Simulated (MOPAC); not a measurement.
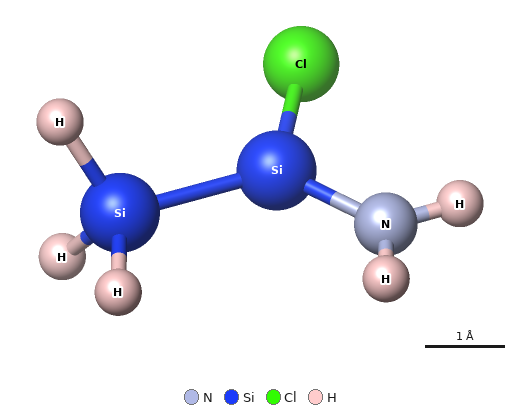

*The structure (ball-and-stick view, seen at a tilt).*

# Single-point calculation of Si2NH5Cl

- system: Si2NH5Cl, multiplicity 2, SMILES N[Si]([SiH3])Cl
- method: PM7, ROHF, dispersion built in (MOPAC 23.2.5)

The geometry was optimised with PM7.

**The input (mol.mop)**
```
PM7 1SCF RHF DOUBLET CHARGE=0 AUX(PRECISION=9) THREADS=1
energy of ClH5NSi2

N     -1.203277 +1     1.284598 +1     0.734730 +1
Si     0.066663 +1     0.126250 +1     0.733424 +1
Si     0.538621 +1    -1.083429 +1    -0.956817 +1
Cl     1.118907 +1    -0.059907 +1     2.408409 +1
H     -1.420799 +1     1.854372 +1     1.543464 +1
H     -1.821564 +1     1.493605 +1    -0.034381 +1
H      1.913478 +1    -0.858859 +1    -1.416344 +1
H      0.409204 +1    -2.512580 +1    -0.652340 +1
H     -0.348046 +1    -0.800089 +1    -2.089469 +1
```

Command:
```bash
mopac mol.mop
```

**The program's output**
```
MOPAC v23.2.5
PM7 CALCULATION RESULTS

 *  PM7        - The PM7 Hamiltonian to be used
 *  DOUBLET    - SPIN STATE DEFINED AS A DOUBLET
 *  RHF        - RESTRICTED HARTREE-FOCK CALCULATION
 *
 *
 *
 *                 CHARGE ON SYSTEM = 0
 *
 *
 *
 *  1SCF       - DO 1 SCF AND THEN STOP
 *  THREADS=1  - MULTI-THREADING NOT USED
 *  AUX        - OUTPUT AUXILIARY INFORMATION
PM7 1SCF RHF DOUBLET CHARGE=0 AUX(PRECISION=9) THREADS=1
 energy of ClH5NSi2

   ATOM   CHEMICAL          X               Y               Z
  NUMBER   SYMBOL      (ANGSTROMS)     (ANGSTROMS)     (ANGSTROMS)

     1       N         -1.20327700  *   1.28459800  *   0.73473000  *
     2      Si          0.06666300  *   0.12625000  *   0.73342400  *
     3      Si          0.53862100  *  -1.08342900  *  -0.95681700  *
     4      Cl          1.11890700  *  -0.05990700  *   2.40840900  *
     5       H         -1.42079900  *   1.85437200  *   1.54346400  *
     6       H         -1.82156400  *   1.49360500  *  -0.03438100  *
     7       H          1.91347800  *  -0.85885900  *  -1.41634400  *
     8       H          0.40920400  *  -2.51258000  *  -0.65234000  *
     9       H         -0.34804600  *  -0.80008900  *  -2.08946900  *

          CARTESIAN COORDINATES

    NO.       ATOM           X           Y           Z

     1         N         -1.2033      1.2846      0.7347
     2        Si          0.0667      0.1263      0.7334
     3        Si          0.5386     -1.0834     -0.9568
     4        Cl          1.1189     -0.0599      2.4084
     5         H         -1.4208      1.8544      1.5435
     6         H         -1.8216      1.4936     -0.0344
     7         H          1.9135     -0.8589     -1.4163
     8         H          0.4092     -2.5126     -0.6523
     9         H         -0.3480     -0.8001     -2.0895

           Empirical Formula: H5 N Si2 Cl  =     9 atoms

      MOLECULAR POINT GROUP   :   Cs

 DOUBLET STATE CALCULATION

      THERE ARE   12 DOUBLY FILLED LEVELS

      RHF CALCULATION, NO. OF DOUBLY OCCUPIED LEVELS = 12

                       NO. OF SINGLY OCCUPIED LEVELS =    1

 -------------------------------------------------------------------------------
 PM7 1SCF RHF DOUBLET CHARGE=0 AUX(PRECISION=9) THREADS=1
 energy of ClH5NSi2

     1SCF WAS SPECIFIED, SO BFGS WAS NOT USED
     SCF FIELD WAS ACHIEVED

                              PM7 CALCULATION

          FINAL HEAT OF FORMATION =        -35.46949 KCAL/MOL =    -148.40433 KJ/MOL

          COSMO AREA              =        140.09 SQUARE ANGSTROMS
          COSMO VOLUME            =        134.80 CUBIC ANGSTROMS

          IONIZATION POTENTIAL    =          8.745351 EV          STATE:   1 DOUBLET A"
          HOMO (SOMO) LUMO (EV)   =      -11.064 ( -5.123)  0.066
          NO. OF FILLED LEVELS    =         12
          AND NO. OF OPEN LEVELS  =          1
          MOLECULAR WEIGHT        =        110.6702         POINT GROUP:  Cs

          MOLECULAR DIMENSIONS (Angstroms)

            Atom       Atom       Distance
            H     8    H     5     5.21927
            H     9   Cl     4     4.35220
            H     8    H     7     2.28789

          SCF CALCULATIONS        =          1

          WALL-CLOCK TIME         =      0.008 SECONDS
          COMPUTATION TIME        =      0.008 SECONDS

   ATOM   CHEMICAL          X               Y               Z
  NUMBER   SYMBOL      (ANGSTROMS)     (ANGSTROMS)     (ANGSTROMS)

     1       N         -1.20327700  *   1.28459800  *   0.73473000  *
     2      Si          0.06666300  *   0.12625000  *   0.73342400  *
     3      Si          0.53862100  *  -1.08342900  *  -0.95681700  *
     4      Cl          1.11890700  *  -0.05990700  *   2.40840900  *
     5       H         -1.42079900  *   1.85437200  *   1.54346400  *
     6       H         -1.82156400  *   1.49360500  *  -0.03438100  *
     7       H          1.91347800  *  -0.85885900  *  -1.41634400  *
     8       H          0.40920400  *  -2.51258000  *  -0.65234000  *
     9       H         -0.34804600  *  -0.80008900  *  -2.08946900  *

                             CARTESIAN COORDINATES

   1    N       -1.203277000     1.284598000     0.734730000
   2   Si        0.066663000     0.126250000     0.733424000
   3   Si        0.538621000    -1.083429000    -0.956817000
   4   Cl        1.118907000    -0.059907000     2.408409000
   5    H       -1.420799000     1.854372000     1.543464000
   6    H       -1.821564000     1.493605000    -0.034381000
   7    H        1.913478000    -0.858859000    -1.416344000
   8    H        0.409204000    -2.512580000    -0.652340000
   9    H       -0.348046000    -0.800089000    -2.089469000

           Empirical Formula: H5 N Si2 Cl  =     9 atoms

      MOLECULAR POINT GROUP   :   Cs

                  EIGENVALUES
 -36.33056 -25.65074 -19.47697 -17.46950 -15.88251 -14.07439 -12.67598 -12.53743
 -12.18851 -12.14016 -11.20033 -11.06383  -5.12337   0.06629   0.76786   2.55903
   2.58563   3.26173   5.85739   6.31391   8.40502  18.85388  19.12204  19.80137
  20.27325  20.79572  21.74303  22.05568  22.16099  22.98431  23.65895  70.17080
  70.17626  70.19060  70.20871  70.21756

              NET ATOMIC CHARGES AND DIPOLE CONTRIBUTIONS

  ATOM NO.   TYPE          CHARGE      No. of ELECS.   s-Pop       p-Pop       d-Pop
    1          N          -0.627083        5.6271     1.51648     4.11060
    2         Si           0.098181        3.9018     0.75030     2.95160     0.19991
    3         Si          -0.025719        4.0257     0.90199     3.02985     0.09388
    4         Cl          -0.137586        7.1376     1.97591     5.15921     0.00247
    5          H           0.295309        0.7047     0.70469
    6          H           0.298110        0.7019     0.70189
    7          H           0.034575        0.9654     0.96542
    8          H           0.034599        0.9654     0.96540
    9          H           0.029613        0.9704     0.97039
 DIPOLE           X         Y         Z       TOTAL
 POINT-CHG.    -1.438     0.459    -1.841     2.381
 HYBRID        -0.774     1.122     0.903     1.635
 SUM           -2.212     1.581    -0.938     2.876

          ATOMIC ORBITAL ELECTRON POPULATIONS

     Atom    s        px        py        pz      x^2-y^2     xz        z^2       yz        xy
    1  N   1.51648   1.41609   1.45240   1.24211
    2 Si   0.75030   0.94074   1.07093   0.93993   0.04500   0.03564   0.04103   0.04057   0.03767
    3 Si   0.90199   1.01739   1.01314   0.99932   0.03270   0.02526   0.01663   0.01377   0.00552
    4 Cl   1.97591   1.75543   1.91711   1.48667   0.00020   0.00092   0.00068   0.00031   0.00035
    5  H   0.70469
    6  H   0.70189
    7  H   0.96542
    8  H   0.96540
    9  H   0.97039

 *                    *
 * JOB ENDED NORMALLY *
 *                    *

 TOTAL JOB TIME:             0.01 SECONDS

 == MOPAC DONE ==
```

**Results in brief**

- outcome: converged
- heat of formation: −35.47 kcal/mol
- basis functions: 36
- dipole moment: 2.88 D
- hardware: 1 thread of Intel Xeon (Granite Rapids), 128 GiB of memory available, shared host
- peak memory: 0.098 GiB

**Remarks**

MOPAC's energies along a path are heats of formation.
